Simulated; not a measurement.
Single-point calculation of IrP

IrP (Fm-3m, 2 atoms in the cell), computed with DFT PBE, scalar-relativistic, plane waves, PAW, spin-polarised.

The structure was made by a generator, so it may or may not be a known phase. Figures and captions count atoms from 1; the log counts them from 0 in places.

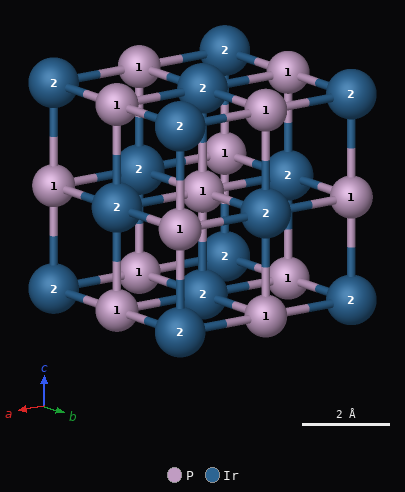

Figure 1. The input geometry (ball-and-stick view of the cell 4 times as large as that of the calculation, set on its symmetry axes, seen at an oblique angle; atoms are numbered from 1 in the order of the input). An atom can appear more than once, as a periodic image. Near neighbours in the periodic cell (some may lie outside the picture): P has 6 Ir at 2.47 Å; Ir has 6 P at 2.47 Å.

**Input**
```yaml
crystal:
  lattice:
    - [0.0, 2.4660758796, 2.4660758796]
    - [2.4660758796, 0.0, 2.4660758796]
    - [2.4660758796, 2.4660758796, 0.0]
  atoms:
    - { symbol: P, position: [0.5, 0.5, 0.5] }
    - { symbol: Ir, position: [0.0, 0.0, 0.0], spin: 1.0 }
basis:
  ecutwfc: 420
kpoints:
  mp_grid: { grid: [6, 6, 6] }
hamiltonian:
  xc: pbe
scf:
  occupations: { method: gaussian, width: 0.1 }
  lower_state_search: "off"
output:
  forces: true
  stress: true
  eigenvalues: true
  populations: true
magnetization:
  spin_polarized: true
```

Run as:
```bash
dft run input.yaml --threads 1 --pin off --max-ram 2560MiB --backend cpu --events-out ev --progress --plain --runs-dir out
```

**Log**
```
Engine: dft, aarch64-unknown-linux-gnu
Pseudopotentials: kind: paw
Pseudopotential: P, paw, valence charge 5, recommended cutoff 420 eV (normal), P.paw
Pseudopotential: Ir, paw, valence charge 17, recommended cutoff 420 eV (normal), Ir.paw
Functional definition: PBE
  parameter kappa = 0.804
  parameter beta = 0.06672455060314922
  exchange = pbe_x(kappa = kappa, mu = beta*pi^2/3)
  correlation = pbe_c(beta = beta)
Crystal: 2 atoms, lattice volume = 29.995 Å³
Basis set: ecut = 420 eV, 561 PW (Γ), exchange–correlation on 48×48×48 points (8 copies of the dense FFT grid, shifted against one another)
Bands: 16, of which v1, the nominal top of the filled ones, is band 11 counted from 1 (10 counted from 0)
Symmetry: 48 space group operations
Space group: Fm-3m (ITA 225), of the structure as read, at distance tolerance 3.1e-5 Å
Magnetic group: BNS 225.116 (UNI 1618), of the structure as read, at distance tolerance 3.1e-5 Å
k-points: 16 of 216
Non-local potential: P, projectors of the file, l = 0: 2, l = 1: 2, l = 2: 2
Non-local potential: Ir, projectors of the file, l = 0: 3, l = 1: 2, l = 2: 2, l = 3: 1
PAW form: soft (Blöchl's): semilocal exchange-correlation on the pseudo side does not see the compensation charge
PAW one-centre angular grid: P, 110 points (default); XC on 64 Gauss nodes
PAW one-centre angular grid: Ir, 590 points (default); XC on 64 Gauss nodes
Initial density: superposition of atomic densities (chi_scale 0.1, normalization cell)
Starting moments: Σ|m| = 1 μB on 1 of 2 sites
Initial wavefunctions: pseudopotential atomic-orbital guess
Functional: x = pbe(κ = 0.804, μ = 0.2195149727645171), c = pbe(β = 0.06672455060314922)
iter 1 solved again at ethr=1.68e-3 eV; its pass at ethr=3.10e-3 eV (dr2=3.70e-1 eV) is discarded
SCF iter   1: F=—  HF=-12690.776330 eV  |F-HF|=—  |Δ(HF+E_count)|=         —  Δρ=4.65e-2 (↑3.67e-2 ↓4.65e-2)  dr2=3.66e-1  dr2_m=3.42e-1  M=0.158 μB ∫|m|=0.218 μB  β_m=0.30  ethr=1.68e-3  ⟨swp⟩=1.0  Hψ=3431  notcnv=0
preconditioner: auto → none  [insulator: Δε(μ)=0.096 eV  Ē_g=10.347 eV  σ=0.100 eV  W_gap=0.50  n_scr=14 (ndim 8)  ℏωp=25.4 eV  f_vac=0.000  D(μ)=0.61/eV (n_scr^D=0)  ε∞_Penn≈7.0]
SCF iter   2: F=—  HF=-12690.758528 eV  |F-HF|=—  |Δ(HF+E_count)|=   1.78e-2  Δρ=3.29e-2 (↑3.29e-2 ↓2.67e-2)  dr2=7.00e-2  dr2_m=1.87e-1  M=0.131 μB ∫|m|=0.181 μB  β_m=0.30  ethr=1.66e-3  ⟨swp⟩=2.3  Hψ=826  notcnv=0
preconditioner: auto → Kerker (q_TF=auto, 2.591 Å⁻¹)  [metal: Δε(μ)=0.092 eV  Ē_g=10.259 eV  σ=0.100 eV  W_gap=0.49  n_scr=14 (ndim 8)  ℏωp=25.4 eV  f_vac=0.000  D(μ)=0.92/eV (n_scr^D=8)]
spin=Collinear: Kerker preconditioning applied to the charge; magnetization (m = ρ↑ − ρ↓) channel mixes plain (no charge-response kernel on spin).
SCF iter   3: F=—  HF=-12690.778959 eV  |F-HF|=—  |Δ(HF+E_count)|=   2.04e-2  Δρ=2.37e-2 (↑2.37e-2 ↓2.06e-2)  dr2=3.53e-2  dr2_m=1.05e-1  M=0.100 μB ∫|m|=0.144 μB  β_m=0.30  ethr=3.18e-4  ⟨swp⟩=1.0  Hψ=728  notcnv=0
SCF iter   4: F=—  HF=-12690.791786 eV  |F-HF|=—  |Δ(HF+E_count)|=   1.28e-2  Δρ=1.50e-2 (↑1.46e-2 ↓1.50e-2)  dr2=1.23e-3  dr2_m=5.99e-2  M=0.073 μB ∫|m|=0.111 μB  β_m=0.30  ethr=1.60e-4  ⟨swp⟩=2.7  Hψ=865  notcnv=0
SCF iter   5: F=—  HF=-12690.800492 eV  |F-HF|=—  |Δ(HF+E_count)|=   8.71e-3  Δρ=1.13e-2 (↑1.10e-2 ↓1.13e-2)  dr2=6.58e-4  dr2_m=3.40e-2  M=0.056 μB ∫|m|=0.088 μB  β_m=0.30  ethr=5.61e-6  ⟨swp⟩=1.8  Hψ=582  notcnv=0
SCF iter   6: F=—  HF=-12690.805526 eV  |F-HF|=—  |Δ(HF+E_count)|=   5.03e-3  Δρ=8.41e-3 (↑8.41e-3 ↓8.32e-3)  dr2=3.14e-5  dr2_m=1.92e-2  M=0.044 μB ∫|m|=0.070 μB  β_m=0.30  ethr=2.99e-6  ⟨swp⟩=2.3  Hψ=761  notcnv=0  defer=1
SCF iter   7: F=—  HF=-12690.808419 eV  |F-HF|=—  |Δ(HF+E_count)|=   2.89e-3  Δρ=6.34e-3 (↑6.34e-3 ↓6.29e-3)  dr2=1.70e-5  dr2_m=1.10e-2  M=0.034 μB ∫|m|=0.056 μB  β_m=0.30  ethr=1.43e-7  ⟨swp⟩=2.6  Hψ=895  notcnv=0  defer=1
Mixer restart at iter 7: flushing history
spin-set hold released at iteration 7 (site moments contracting): the magnetisation degrees of freedom join the quasi-Newton model from the next iteration; the mixer history was flushed
SCF iter   8: F=—  HF=-12690.810113 eV  |F-HF|=—  |Δ(HF+E_count)|=   1.69e-3  Δρ=4.79e-3 (↑4.79e-3 ↓4.77e-3)  dr2=1.20e-5  dr2_m=6.28e-3  M=0.027 μB ∫|m|=0.044 μB  β_m=0.65  ethr=7.73e-8  ⟨swp⟩=2.1  Hψ=746  notcnv=0  defer=2
SCF iter   9: F=—  HF=-12690.812612 eV  |F-HF|=—  |Δ(HF+E_count)|=   2.50e-3  Δρ=2.74e-4 (↑2.74e-4 ↓2.73e-4)  dr2=3.41e-7  dr2_m=2.04e-5  M=0.002 μB ∫|m|=0.006 μB  β_m=0.82  ethr=5.45e-8  ⟨swp⟩=3.0  Hψ=1023  notcnv=0  defer=2
SCF iter  10: F=—  HF=-12690.812638 eV  |F-HF|=—  |Δ(HF+E_count)|=   2.60e-5  Δρ=9.97e-5 (↑9.69e-5 ↓9.97e-5)  dr2=7.97e-8  dr2_m=2.64e-6  M=0.001 μB ∫|m|=0.002 μB  β_m=0.91  ethr=1.55e-9  ⟨swp⟩=3.1  Hψ=1016  notcnv=0  defer=2
iter 11 did not close the SCF: its close was put off for a magnetic moment that had not settled (scf_convergence_deferred on its scf_iter line)
SCF iter  11: F=-12690.812642 eV  HF=-12690.812642 eV  |F-HF|=1.75e-9  |Δ(HF+E_count)|=   4.05e-6  Δρ=5.69e-6 (↑5.69e-6 ↓3.96e-6)  dr2=1.00e-8  dr2_m=4.53e-9  M=-0.000 μB ∫|m|=0.000 μB  β_m=0.96  ethr=3.62e-10  ⟨swp⟩=8.7  Hψ=2622  notcnv=0
iter 12 did not close the SCF: its close was put off for a magnetic moment that had not settled (scf_convergence_deferred on its scf_iter line)
SCF iter  12: F=-12690.812642 eV  HF=-12690.812642 eV  |F-HF|=3.52e-9  |Δ(HF+E_count)|=   8.76e-9  Δρ=1.86e-6 (↑1.78e-6 ↓1.86e-6)  dr2=4.97e-9  dr2_m=1.44e-10  M=-0.000 μB ∫|m|=0.000 μB  β_m=0.87  ethr=4.57e-11  ⟨swp⟩=1.9  Hψ=1528  notcnv=0
SCF iter  13: F=-12690.812642 eV  HF=-12690.812642 eV  |F-HF|=8.19e-11  |Δ(HF+E_count)|=  5.15e-10  Δρ=4.19e-7 (↑4.19e-7 ↓3.17e-7)  dr2=1.30e-10  dr2_m=8.54e-12  M=-0.000 μB ∫|m|=0.000 μB  ethr=2.26e-11  ⟨swp⟩=1.5  Hψ=1339  notcnv=0
WARN: the starting moments were not kept: the SCF closed with an absolute magnetisation of 3.5e-6 μB, where they sum to 1 μB in size (1 site). That is at most 0.1 of that sum. Measured as dr2_m measures the in/out step, that magnetisation stands 2.0e-12 eV from none, at or under the dr2_threshold of 1.0e-7 eV: it is no larger than a step whose dr2_m would equal this threshold. The system may hold no moment; this SCF shows only that its start led to no more than that. To try another start: raise the starting moments (crystal.atoms[].spin, magnetization.per_species, magnetization.initial_magnetization, or on a non-collinear deck that types none of these the spinor_matrix: blocks that start its atoms; where the total moment is fixed, keep their sum and leave initial_magnetization as it is; typed ones take the place of any that the run laid by itself, positive ones on a crystal's lanthanoids without a Hubbard term where scf.initial_density.shell_occupations: [] is typed) or, if the notice of its spin-set hold's release reads "site moments contracting" or "site moments show no strong build", lengthen the hold (scf.mixing.spin_hold: { on: { confirm: 4 } }). Each may lead to a state that holds a moment. A second SCF, from the converged charge density, with the starting moments and any scf.initial_density.shell_occupations laid on it anew, would have followed, and was not run: the deck does not ask for one (magnetization.retry_lost_moments is false, the default). To let it run, set magnetization.retry_lost_moments: true and run the deck again, where that key's refused combinations let it; where memory then withholds it, that run's warning says so.
SCF 1 converged in 13 iterations: F = -12690.812642 eV  dr2 = 1.30e-10
  greatest PAW one-centre occupation: 1.000 electrons in one spin orbital (limit 2), on the Ir atom at site 1 (counted from 0), in its partial waves of l = 0
```

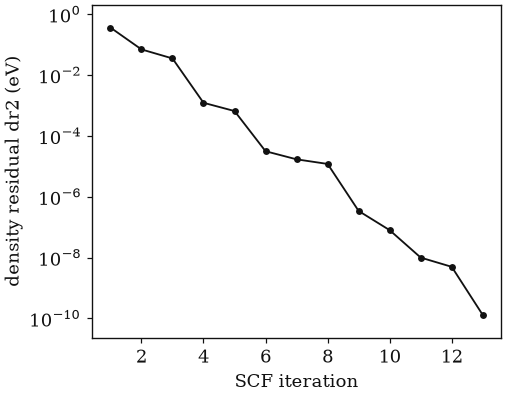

Figure 2. Convergence of the self-consistent field: density residual dr2 against the SCF iteration. The residual falls at every step.

```
SCF converged after 13 iterations
Magnetization: -0.0000 μB (11.0000 up, 11.0000 down)
Absolute magnetization: 0.0000 μB (∫|ρ↑−ρ↓|, with the PAW one-centre terms)
Spin contamination: 0.0000 ħ² per cell (⟨S²⟩ above its minimum at these occupations)
Per-site moments (μB) at R_I (Å): [(-2.639013154022204e-7, 1.017256300335), (-1.8359176634217873e-6, 1.017256300335)]
Free energy (F): -12690.812642 eV
Harris-Foulkes:  -12690.812642 eV  (|F-HF|=8.19e-11)
Internal energy: -12690.807976 eV  (E = F + TS)
E sigma→0 (E₀):  -12690.810309 eV
Entropy (-TS):   -0.004666 eV (-2.333 meV/atom)
Fermi energy:    16.889720 eV
--- Per-component energies (eV) ---
  E_band       = -167.314653
  E_kinetic    = 696.142699
  E_local      = -1629.480299  (includes V_loc(G=0)·N_el)
  E_nonlocal   = 107.603911
  E_hartree    = 630.342819
  E_xc         = -329.949451
  E_vxc        = -361.596391  (∫ρ·V_xc dr)
  E_paw        = -9793.480454  (= ΣΔE_a)
  E_vpaw       = -240.670185  (= ΣTr[D̂ρ^β])
  E_aug_tail   = 0.000071  (compensation charges beyond the density's cutoff)
  E_ewald      = -2371.987272
  E_smearing   = -0.004666  (= −TS)
  E_closure    = 0.000000  (closes the sum)
  Σ components = -12690.812642   (vs F -12690.812642, Δ=0.00e0)
--- Forces (eV/Å), atoms counted from 1 ---
  atom   1  P      0.00000000    -0.00000000     0.00000000
  atom   2  Ir    -0.00000000     0.00000000     0.00000000
  max |Σ_I F_I| component: 3.32e-30 eV/Å
--- Stress (GPa, compression-positive) ---
       -0.104895       0.000000      -0.000000
        0.000000      -0.104895      -0.000000
        0.000000       0.000000      -0.104895
  P = ⅓ Tr σ = -0.1049 GPa (-1.049 kbar)
--- Band table (eV; the first three rows and the last of 32) ---
  k-point 0 ↑: bands = ["-74.8513", "-31.7768", "-31.7768", "-31.7768", "2.8712", "13.7476", "13.7476", "13.7476", "13.8735", "13.8735", "17.0698", "17.0698", "17.0698", "22.9246", "26.9408", "29.5064"]
  k-point 1 ↑: bands = ["-74.8510", "-31.7901", "-31.7788", "-31.7788", "3.3826", "12.8157", "12.9250", "12.9250", "14.1400", "14.1400", "16.3446", "18.5475", "18.5475", "24.4229", "26.2803", "28.2269"]
  k-point 2 ↑: bands = ["-74.8503", "-31.8166", "-31.7827", "-31.7827", "4.7806", "10.4666", "11.8550", "11.8550", "15.0363", "15.0363", "16.1703", "21.0403", "21.0403", "22.4125", "25.3696", "25.3696"]
  k-point 15 ↓: bands = ["-74.8496", "-31.8183", "-31.8042", "-31.7976", "5.6044", "11.4536", "11.8047", "11.8624", "15.6496", "15.8391", "16.1529", "16.2680", "17.4271", "22.8918", "26.4405", "27.4243"]
--- Löwdin populations: 2 sites ---
  site symbol       q [e]    m [muB]
     0      P      5.0298     0.0000
     1     Ir     16.7789    -0.0000
  spilling = 0.008693 (of n_electrons = 22.000000)
```

**File populations.tsv**
```
# site	symbol	l	j	q_up	q_dn
# orbitals = lowdin
# n_electrons = 22.000000
# spilling = 0.008693
0	P	0_3S	-	0.807821	0.807821
0	P	1_3P	-	1.707085	1.707084
1	Ir	0_5S	-	0.992304	0.992304
1	Ir	0_6S	-	0.390535	0.390535
1	Ir	1_5P	-	2.993343	2.993343
1	Ir	2_5D	-	4.013291	4.013292
```

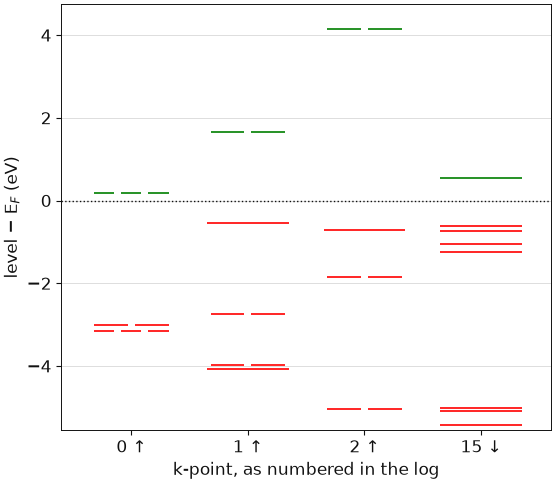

Figure 3. Kohn–Sham levels near the Fermi level (dotted) at the few k-points that the log prints; levels within 0.02 eV of each other stand side by side. The system is metallic on the full mesh.

**Key numbers**

| quantity | value |
| --- | --- |
| outcome | converged |
| space group (tolerance 0.01 Å) | Fm-3m (225) |
| electrons treated | 22 |
| free energy | −12690.8126 eV |
| Fermi energy | 16.890 eV |
| gap on the k-point mesh | none (metallic) |
| net moment of the cell | 0.00 μB |
| integrated absolute moment | 0.00 μB |
| pressure | −0.10 GPa |
| largest force (length of the vector) | under 0.001 eV/Å |
| hardware | 1 thread of Arm Neoverse N1, 98 GiB of memory available, shared host |
| wall time | 3.2 s |
| peak memory | 0.27 GiB |

**Remarks**

Warnings of the run: some starting moments were not kept. Spin–orbit coupling is left out, which matters for Ir.
